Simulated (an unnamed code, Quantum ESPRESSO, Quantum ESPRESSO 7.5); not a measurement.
**Band line-up of the BeTe/GaP(110) superlattice, 5 + 5 layers, a = 5.473 Å**

How do the band edges meet in the BeTe/GaP(110) superlattice, 5 + 5 layers, a = 5.473 Å?

Method: plane-wave DFT, LDA, GBRV ultrasoft pseudopotentials (cross-check by the unnamed code with PAW datasets), in Quantum ESPRESSO 7.5.

### 1. The starting structure

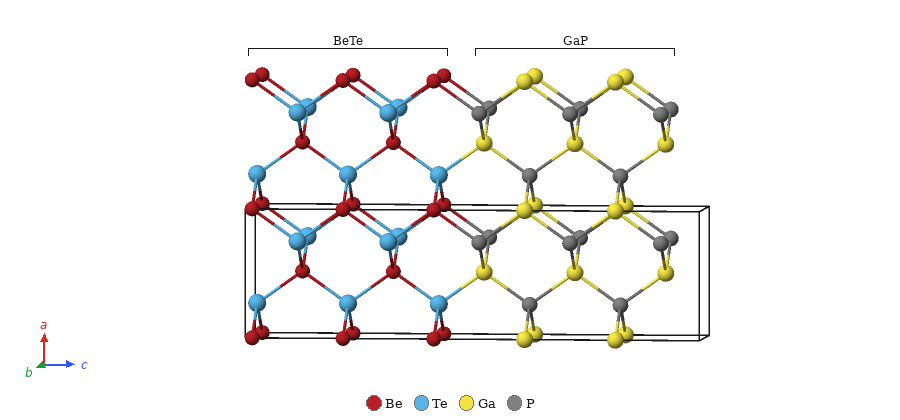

Start, viewed from the side, with the c axis across the page; beryllium red, tellurium blue, gallium yellow, phosphorus grey. 2×1×1 cells are drawn. Some periodic images of atoms are drawn too.

The cell holds 20 atoms: 5 Be, 5 Te, 5 Ga and 5 P. Cell: a = 5.473 Å, b = 3.870 Å, c = 19.350 Å, α = 90.0°, β = 90.0°, γ = 90.0°. Regions: BeTe, 10 atoms (5 Be and 5 Te); GaP, 10 atoms (5 Ga and 5 P). The structure's axis is c.

### 2. The superlattice in the unnamed code, atoms held

The atoms stay on the ideal cubic sites, so that each half of the superlattice is the very crystal whose bulk edges are computed below.

Contents of input.yaml:

```yaml
crystal:
  lattice:
    - [5.473, 0.0, 0.0]
    - [0.0, 3.8699954134, 0.0]
    - [0.0, 0.0, 19.3499770672]
  atoms:
    - { symbol: Be, position: [0.0, 0.0, 0.0] }
    - { symbol: Te, position: [0.25, 0.5, 0.0] }
    - { symbol: Be, position: [0.5, 0.5, 0.1] }
    - { symbol: Te, position: [0.75, 0.0, 0.1] }
    - { symbol: Be, position: [0.0, 0.0, 0.2] }
    - { symbol: Te, position: [0.25, 0.5, 0.2] }
    - { symbol: Be, position: [0.5, 0.5, 0.3] }
    - { symbol: Te, position: [0.75, 0.0, 0.3] }
    - { symbol: Be, position: [0.0, 0.0, 0.4] }
    - { symbol: Te, position: [0.25, 0.5, 0.4] }
    - { symbol: Ga, position: [0.5, 0.5, 0.5] }
    - { symbol: P, position: [0.75, 0.0, 0.5] }
    - { symbol: Ga, position: [0.0, 0.0, 0.6] }
    - { symbol: P, position: [0.25, 0.5, 0.6] }
    - { symbol: Ga, position: [0.5, 0.5, 0.7] }
    - { symbol: P, position: [0.75, 0.0, 0.7] }
    - { symbol: Ga, position: [0.0, 0.0, 0.8] }
    - { symbol: P, position: [0.25, 0.5, 0.8] }
    - { symbol: Ga, position: [0.5, 0.5, 0.9] }
    - { symbol: P, position: [0.75, 0.0, 0.9] }
kpoints:
  mp_grid: { grid: [6, 8, 1] }
hamiltonian:
  xc: lda
scf:
  occupations: { method: fermi_dirac, width: 0.02 }
  convergence: { dr2_threshold: 1.0e-08 }
output:
  eigenvalues: true
  write_potential: true
  write_density: true
  volumetric_format: npy
checkpoint:
  write: relax.run
  compress: false
  write_wavefunctions: false
```

Started as:

```bash
dft run input.yaml --threads 4 --pin off --max-ram 8192MiB --backend cpu --events-out ev --progress --plain --runs-dir out
```

Numbers of over 12 decimals in the logs are rounded to 6 here.

The program printed:

```text
Engine: dft, aarch64-unknown-linux-gnu
Pseudopotentials: kind: paw
Pseudopotential: Be, paw, valence charge 2, recommended cutoff 420 eV (normal), Be.paw
Pseudopotential: Te, paw, valence charge 16, recommended cutoff 420 eV (normal), Te.paw
Pseudopotential: Ga, paw, valence charge 13, recommended cutoff 420 eV (normal), Ga.paw
Pseudopotential: P, paw, valence charge 5, recommended cutoff 420 eV (normal), P.paw
Functional definition: SPW92
  exchange = slater_x
  correlation = pw_c
Crystal: 20 atoms, lattice volume = 409.842 Å³
Basis set: ecut = 420 eV, 8043 PW (Γ)
Bands: 110, of which v1, the nominal top of the filled ones, is band 90 counted from 1 (89 counted from 0)
Symmetry: 4 space group operations
Space group: Pmm2 (ITA 25), of the structure as read, at distance tolerance 7.4e-5 Å
k-points: 20 of 48 (time reversal used)
Non-local potential: Be, projectors of the file, l = 0: 2, l = 1: 2, l = 2: 1
Non-local potential: Te, projectors of the file, l = 0: 2, l = 1: 2, l = 2: 2, l = 3: 2
Non-local potential: Ga, projectors of the file, l = 0: 2, l = 1: 2, l = 2: 3, l = 3: 1
Non-local potential: P, projectors of the file, l = 0: 2, l = 1: 2, l = 2: 2
PAW form: soft (Blöchl's): semilocal exchange-correlation on the pseudo side does not see the compensation charge
PAW frozen core: Be, regenerated for the run's functional, and the local potential with it (the file was generated under x = pbe(κ = 0.804, μ = 0.219515), c = pbe(β = 0.066725))
PAW frozen core: Te, regenerated for the run's functional, and the local potential with it (the file was generated under x = pbe(κ = 0.804, μ = 0.219515), c = pbe(β = 0.066725))
PAW frozen core: Ga, regenerated for the run's functional, and the local potential with it (the file was generated under x = pbe(κ = 0.804, μ = 0.219515), c = pbe(β = 0.066725))
PAW frozen core: P, regenerated for the run's functional, and the local potential with it (the file was generated under x = pbe(κ = 0.804, μ = 0.219515), c = pbe(β = 0.066725))
PAW one-centre angular grid: Be, 110 points (default); XC on 64 Gauss nodes
PAW one-centre angular grid: Te, 590 points (default); XC on 64 Gauss nodes
PAW one-centre angular grid: Ga, 590 points (default); XC on 64 Gauss nodes
PAW one-centre angular grid: P, 110 points (default); XC on 64 Gauss nodes
Initial density: superposition of atomic densities (neutral atoms: chi_scale 0, normalization atom), corrected by the library's trained network
Initial wavefunctions: pseudopotential atomic-orbital guess
Functional: x = slater, c = lda
SCF iter   1: F=—  HF=-56748.347743 eV  |F-HF|=—  |Δ(HF+E_count)|=         —  Δρ=5.80e-3  dr2=1.35e-1  ethr=1.77e-3  ⟨swp⟩=11.1  Hψ=10871  notcnv=0  defer=22
preconditioner: auto → Resta (q_TF=auto, 2.379 Å⁻¹)  ε∞=3.8  [insulator: Δε(μ)=1.271 eV  Ē_g=12.494 eV  σ=0.020 eV  W_gap=1.00  n_scr=104 (ndim 8)  ℏωp=20.9 eV  f_vac=0.009  D(μ)=0.00/eV (n_scr^D=0)  ε∞_Penn≈3.8]
SCF iter   2: F=—  HF=-56748.314468 eV  |F-HF|=—  |Δ(HF+E_count)|=   3.33e-2  Δρ=2.63e-3  dr2=2.02e-2  ethr=7.49e-5  ⟨swp⟩=2.5  Hψ=3402  notcnv=0  defer=273
SCF iter   3: F=—  HF=-56748.309503 eV  |F-HF|=—  |Δ(HF+E_count)|=   4.97e-3  Δρ=6.91e-4  dr2=2.54e-3  ethr=1.12e-5  ⟨swp⟩=2.4  Hψ=3054  notcnv=0  defer=274
SCF iter   4: F=—  HF=-56748.309242 eV  |F-HF|=—  |Δ(HF+E_count)|=   2.61e-4  Δρ=2.03e-4  dr2=2.66e-4  ethr=1.41e-6  ⟨swp⟩=2.2  Hψ=3203  notcnv=0  defer=274
SCF iter   5: F=—  HF=-56748.309242 eV  |F-HF|=—  |Δ(HF+E_count)|=   7.14e-7  Δρ=6.35e-5  dr2=2.56e-5  ethr=1.48e-7  ⟨swp⟩=2.5  Hψ=3245  notcnv=0  defer=274
SCF iter   6: F=—  HF=-56748.309240 eV  |F-HF|=—  |Δ(HF+E_count)|=   2.36e-6  Δρ=2.62e-5  dr2=2.82e-6  ethr=1.42e-8  ⟨swp⟩=2.0  Hψ=3235  notcnv=0  defer=274
SCF iter   7: F=—  HF=-56748.309132 eV  |F-HF|=—  |Δ(HF+E_count)|=   1.08e-4  Δρ=6.78e-6  dr2=3.49e-7  ethr=1.57e-9  ⟨swp⟩=2.0  Hψ=3279  notcnv=0  defer=274
SCF iter   8: F=—  HF=-56748.309132 eV  |F-HF|=—  |Δ(HF+E_count)|=   1.18e-9  Δρ=2.30e-6  dr2=2.43e-8  ethr=1.94e-10  ⟨swp⟩=2.1  Hψ=3040  notcnv=0  defer=274
SCF iter   9: F=-56748.309132 eV  HF=-56748.309132 eV  |F-HF|=7.31e-9  |Δ(HF+E_count)|=   9.09e-9  Δρ=1.09e-6  dr2=3.73e-9  ethr=5.56e-12  ⟨swp⟩=11.2  Hψ=8923  notcnv=0
SCF 1 converged in 9 iterations: F = -56748.309132 eV  dr2 = 3.73e-9
  greatest PAW one-centre occupation: 0.999 electrons in one spin orbital (limit 2), on the Te atom at site 1 (counted from 0), in its partial waves of l = 2
SCF converged after 9 iterations
Free energy (F): -56748.309132 eV
Harris-Foulkes:  -56748.309132 eV  (|F-HF|=7.31e-9)
Internal energy: -56748.309132 eV  (E = F + TS)
E sigma→0 (E₀):  -56748.309132 eV
Fermi energy:    8.395677 eV
--- Per-component energies (eV) ---
  E_band       = -1616.627739
  E_kinetic    = 1949.743539
  E_local      = -17964.917267  (includes V_loc(G=0)·N_el)
  E_nonlocal   = 813.905833
  E_hartree    = 9426.590047
  E_xc         = -1369.825421
  E_vxc        = -1229.678296  (∫ρ·V_xc dr)
  E_paw        = -35094.843456  (= ΣΔE_a)
  E_vpaw       = -4038.856288  (= ΣTr[D̂ρ^β])
  E_aug_tail   = -0.001719  (compensation charges beyond the density's cutoff)
  E_ewald      = -14521.734585
  E_core_change = 12.773899  (= ΣΔE_core)
  E_smearing   = -0.000000  (= −TS)
  E_closure    = 0.000000  (closes the sum)
  Σ components = -56748.309132   (vs F -56748.309132, Δ=0.00e0)
--- Band table (eV; the first three rows and the last of 20) ---
  k-point 0: bands = [... 86 lower, 7.4569, 7.6156, 7.6209, 7.7043, 9.0896, 9.4834, 9.5929, 9.6999, ... 16 higher]
  k-point 1: bands = [... 86 lower, 6.7369, 6.8077, 7.2378, 7.5626, 9.3941, 10.2343, 10.4091, 10.4159, ... 16 higher]
  k-point 2: bands = [... 86 lower, 6.0744, 6.1541, 6.4128, 7.3503, 9.6868, 9.8324, 9.9034, 9.9881, ... 16 higher]
  k-point 19: bands = [... 86 lower, 6.2462, 6.4450, 6.5316, 6.6672, 9.5807, 9.8492, 10.8994, 11.0924, ... 16 higher]
```

It took 38 s on 4 threads of Arm Neoverse V1, shared host; peak memory 1.6 GiB; 2.5 min of CPU time.

This step gave:

```
free energy         : -56748.3091 eV
Fermi energy        : 8.396 eV
gap by band count   : 1.385 eV
symmetry operations : 4
```

### 3. SCF with pw.x of bulk BeTe

Each bulk is run alone at the common lattice constant, to place its band edges against its own mean potential.

Level of this step: plane-wave DFT, LDA, GBRV ultrasoft pseudopotentials (Quantum ESPRESSO 7.5).

System of this step: BeTe, zinc blende at a = 5.473 Å. Symmetry: F-43m, No. 216, cubic system. The conventional cell has a = 5.473 Å, b = 5.473 Å, c = 5.473 Å, α = 90.00°, β = 90.00°, γ = 90.00°. Nearest to Be lie 4 Te at 2.37 Å. Nearest to Te lie 4 Be at 2.37 Å. Farther neighbours and most contacts between anions are not listed.

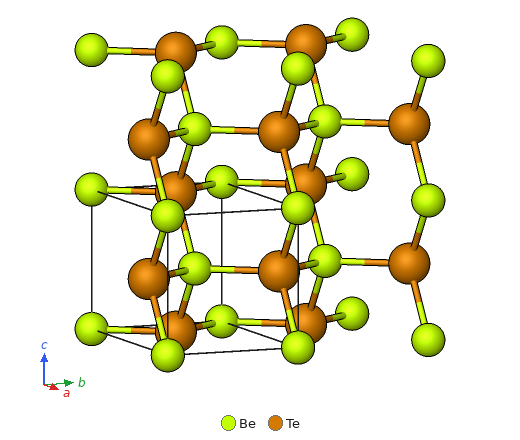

The cell of this step (beryllium green, tellurium orange). 1×2×2 cells are drawn. Some periodic images of atoms are drawn too.

Contents of a.in:

```
&control
  prefix = 'a'
  outdir = './out'
  pseudo_dir = './pseudo'
  calculation = 'scf'
  tprnfor = .true.
/
&system
  ibrav = 0
  nat = 4
  ntyp = 2
  ecutwfc = 40
  ecutrho = 200
  occupations = 'smearing'
  smearing = 'fd'
  degauss = 0.002
/
&electrons
  conv_thr = 1e-07
  mixing_beta = 0.5
  electron_maxstep = 120
/
ATOMIC_SPECIES
  Be  9.0122  be_lda_v1.4.uspp.F.UPF
  Te  127.6000  te_lda_v1.uspp.F.UPF
CELL_PARAMETERS angstrom
  5.47300000000000 0.00000000000000 0.00000000000000
  0.00000000000000 3.86999541343397 0.00000000000000
  0.00000000000000 0.00000000000000 3.86999541343397
ATOMIC_POSITIONS crystal
  Be  0.000000000000 0.000000000000 0.000000000000
  Te  0.250000000000 0.500000000000 0.000000000000
  Be  0.500000000000 0.500000000000 0.500000000000
  Te  0.750000000000 0.000000000000 0.500000000000
K_POINTS automatic
  6 8 8 0 0 0
```

Started as:

```bash
OMP_NUM_THREADS=1 mpirun -n 4 pw.x -nk 4 -in a.in > a.out
```

The program printed:

```text
Program PWSCF v.7.5 starts
[citation notice left out]

     Parallel version (MPI & OpenMP), running on       4 processor cores
     Number of MPI processes:                 4
     Threads/MPI process:                     1

     MPI processes distributed on     1 nodes
[...]
Current dimensions of program PWSCF are:
     Max number of different atomic species (ntypx) = 10
     Max number of k-points (npk) =  40000
     Max angular momentum in pseudopotentials (lmaxx) =  4
     Found identity + ( -0.5000 -0.5000 -0.5000) symmetry
     This is a supercell, fractional translations are disabled
     Message from routine setup:
     using ibrav=0 with symmetry is DISCOURAGED, use correct ibrav instead

     K-points division:     npool     =       4
     Subspace diagonalization in iterative solution of the eigenvalue problem:
     a serial algorithm will be used

     G-vector sticks info
     --------------------
     sticks:   dense  smooth     PW     G-vecs:    dense   smooth      PW
     Sum        1211     965    299                26427    18841    3227

     Using Slab Decomposition

     bravais-lattice index     =            0
     lattice parameter (alat)  =      10.3425  a.u.
     unit-cell volume          =     553.1500 (a.u.)^3
     number of atoms/cell      =            4
     number of atomic types    =            2
     number of electrons       =        20.00
     number of Kohn-Sham states=           14
     kinetic-energy cutoff     =      40.0000  Ry
     charge density cutoff     =     200.0000  Ry
     scf convergence threshold =      1.0E-07
     mixing beta               =       0.5000
     number of iterations used =            8  plain     mixing
     Exchange-correlation= SLA  PZ   NOGX NOGC
                           (   1   1   0   0   0   0   0)

     celldm(1)=  10.342471  celldm(2)=   0.000000  celldm(3)=   0.000000
     celldm(4)=   0.000000  celldm(5)=   0.000000  celldm(6)=   0.000000

     crystal axes: (cart. coord. in units of alat)
               a(1) = (   1.000000   0.000000   0.000000 )
               a(2) = (   0.000000   0.707107   0.000000 )
               a(3) = (   0.000000   0.000000   0.707107 )

     reciprocal axes: (cart. coord. in units 2 pi/alat)
               b(1) = (  1.000000  0.000000  0.000000 )
               b(2) = (  0.000000  1.414214  0.000000 )
               b(3) = (  0.000000  0.000000  1.414214 )

     PseudoPot. # 1 for Be read from file:
     ./pseudo/be_lda_v1.4.uspp.F.UPF
     Pseudo is Ultrasoft, Zval =  4.0
     Generated by new atomic code, or converted to UPF format
     Using radial grid of  769 points,  6 beta functions with:
                l(1) =   0
                l(2) =   0
                l(3) =   0
                l(4) =   1
                l(5) =   1
                l(6) =   2
     Q(r) pseudized with 10 coefficients,  rinner =    1.000   1.000   1.000
                                                       1.000   1.000

     PseudoPot. # 2 for Te read from file:
     ./pseudo/te_lda_v1.uspp.F.UPF
     Pseudo is Ultrasoft + core correction, Zval =  6.0
     Generated by new atomic code, or converted to UPF format
     Using radial grid of  891 points,  5 beta functions with:
                l(1) =   0
                l(2) =   0
                l(3) =   1
                l(4) =   1
                l(5) =   2
     Q(r) pseudized with  6 coefficients,  rinner =    1.800   1.800   1.800
                                                       1.800   1.800

     atomic species   valence    mass     pseudopotential
     Be                4.00     9.01220     Be( 1.00)
     Te                6.00   127.60000     Te( 1.00)

      8 Sym. Ops. (no inversion) found

   Cartesian axes

     site n.     atom                  positions (alat units)
         1        Be     tau(   1) = (   0.0000000   0.0000000   0.0000000  )
         2        Te     tau(   2) = (   0.2500000   0.3535534   0.0000000  )
         3        Be     tau(   3) = (   0.5000000   0.3535534   0.3535534  )
         4        Te     tau(   4) = (   0.7500000   0.0000000   0.3535534  )

     number of k points=    60  Fermi-Dirac smearing, width (Ry)=  0.0020
                       cart. coord. in units 2pi/alat
        k(    1) = (   0.0000000   0.0000000   0.0000000), wk =   0.0052083
        k(    2) = (   0.0000000   0.0000000   0.1767767), wk =   0.0208333
        k(    3) = (   0.0000000   0.0000000   0.3535534), wk =   0.0208333
        k(    4) = (   0.0000000   0.0000000   0.5303301), wk =   0.0208333
        k(    5) = (   0.0000000   0.0000000  -0.7071068), wk =   0.0104167
        k(    6) = (   0.0000000   0.1767767   0.1767767), wk =   0.0208333
        k(    7) = (   0.0000000   0.1767767   0.3535534), wk =   0.0416667
        k(    8) = (   0.0000000   0.1767767   0.5303301), wk =   0.0416667
        k(    9) = (   0.0000000   0.1767767  -0.7071068), wk =   0.0208333
        k(   10) = (   0.0000000   0.3535534   0.3535534), wk =   0.0208333
[...]
k(   60) = (  -0.5000000  -0.7071068  -0.7071068), wk =   0.0052083

     Dense  grid:    26427 G-vectors     FFT dimensions: (  48,  36,  36)

     Smooth grid:    18841 G-vectors     FFT dimensions: (  45,  30,  30)

     Initial potential from superposition of free atoms

     starting charge      19.9993, renormalised to      20.0000
     Starting wfcs are   18 randomized atomic wfcs

     Self-consistent Calculation

     iteration #  1     ecut=    40.00 Ry     beta= 0.50
     Davidson diagonalization with overlap
     ethr =  1.00E-02,  avg # of iterations =  2.9

     Threshold (ethr) on eigenvalues was too large:
     Diagonalizing with lowered threshold

     Davidson diagonalization with overlap
     ethr =  4.22E-04,  avg # of iterations =  2.1

     total energy              =    -109.16833650 Ry
     estimated scf accuracy    <       0.08911235 Ry

     iteration #  2     ecut=    40.00 Ry     beta= 0.50
[...]
total energy              =    -109.17129002 Ry
     estimated scf accuracy    <       0.00917219 Ry

     iteration #  3     ecut=    40.00 Ry     beta= 0.50
[...]
total energy              =    -109.17266702 Ry
     estimated scf accuracy    <       0.00057239 Ry

     iteration #  4     ecut=    40.00 Ry     beta= 0.50
[...]
c_bands:  1 eigenvalues not converged
[...]
total energy              =    -109.17277930 Ry
     estimated scf accuracy    <       0.00005126 Ry

     iteration #  5     ecut=    40.00 Ry     beta= 0.50
[...]
total energy              =    -109.17278162 Ry
     estimated scf accuracy    <       0.00009569 Ry

     iteration #  6     ecut=    40.00 Ry     beta= 0.50
[...]
total energy              =    -109.17279780 Ry
     estimated scf accuracy    <       0.00000018 Ry

     iteration #  7     ecut=    40.00 Ry     beta= 0.50
[...]
End of self-consistent calculation

          k = 0.0000 0.0000 0.0000 (  2405 PWs)   bands (ev):

   -92.2915 -92.2907  -6.7348  -4.6291   0.6635   3.2463   3.2463   6.1908
     6.1908   6.1908   7.8106   8.6634   9.7246   9.7246

          k = 0.0000 0.0000 0.1768 (  2381 PWs)   bands (ev):

   -92.2911 -92.2908  -6.6243  -4.6196   0.7765   2.6640   3.3620   5.2667
     5.7264   6.1244   8.2076   9.4025   9.8542   9.9007

          k = 0.0000 0.0000 0.3536 (  2359 PWs)   bands (ev):

   -92.2909 -92.2908  -6.3060  -4.6490   1.0693   1.8138   3.6976   3.7229
     4.7262   5.8885   8.6672  10.2294  10.2493  10.8126

          k = 0.0000 0.0000 0.5303 (  2364 PWs)   bands (ev):

   -92.2910 -92.2908  -5.8268  -4.8533   1.1424   1.8913   2.3712   3.6372
     4.2145   5.4398   9.2454  10.3548  10.9243  11.5902

          k = 0.0000 0.0000-0.7071 (  2342 PWs)   bands (ev):

   -92.2908 -92.2907  -5.2879  -5.2879   1.4598   1.4598   2.6549   2.6549
     4.8363   4.8364   9.9095   9.9096  11.8859  11.8859

          k = 0.0000 0.1768 0.1768 (  2371 PWs)   bands (ev):

   -92.2910 -92.2908  -6.5149  -4.6053   0.8854   2.7011   2.8553   5.0549
     5.4232   5.4232   9.0100   9.2968   9.7272  10.8352

[...]
the Fermi energy is     6.7434 ev

!    total energy              =    -109.17279835 Ry
     estimated scf accuracy    <       0.00000001 Ry
     smearing contrib. (-TS)   =      -0.00000000 Ry
     internal energy E=F+TS    =    -109.17279835 Ry

     The total energy is F=E-TS. E is the sum of the following terms:
     one-electron contribution =     -31.75288114 Ry
     hartree contribution      =      14.76353078 Ry
     xc contribution           =     -38.63613761 Ry
     ewald contribution        =     -53.54731038 Ry

     convergence has been achieved in   7 iterations

     Forces acting on atoms (cartesian axes, Ry/au):

     atom    1 type  1   force =     0.00000000    0.00000000    0.00000000
     atom    2 type  2   force =    -0.00000645    0.00000000    0.00000000
     atom    3 type  1   force =     0.00000000    0.00000000    0.00000000
     atom    4 type  2   force =     0.00000645    0.00000000    0.00000000

     Total force =     0.000009     Total SCF correction =     0.000059
     SCF correction compared to forces is large: reduce conv_thr to get better values

[...]
=------------------------------------------------------------------------------=
   JOB DONE.
=------------------------------------------------------------------------------=
```

Numbers from this step:

* free energy: -1485.3716 eV
* Fermi energy: 6.743 eV

The run needed 7 iterations to bring the estimated error under 1e-07 Ry.

[end of part 1 of 7]

[Logs are printed without paths, hosts, clocks, repeated set-up lines and the standing remarks that a program may print on its own settings, such as how far it seeks lower states.]

[Hosts, paths, dates, database ids (printed as entryN), source tags and the programs' standing remarks are cut or masked in the printed files.]

[Maps of the electrostatic potential energy from the unnamed code leave out the sawtooth potential of an applied field or a dipole correction, so their vacuum need not be flat; planar profiles and work functions include it.]
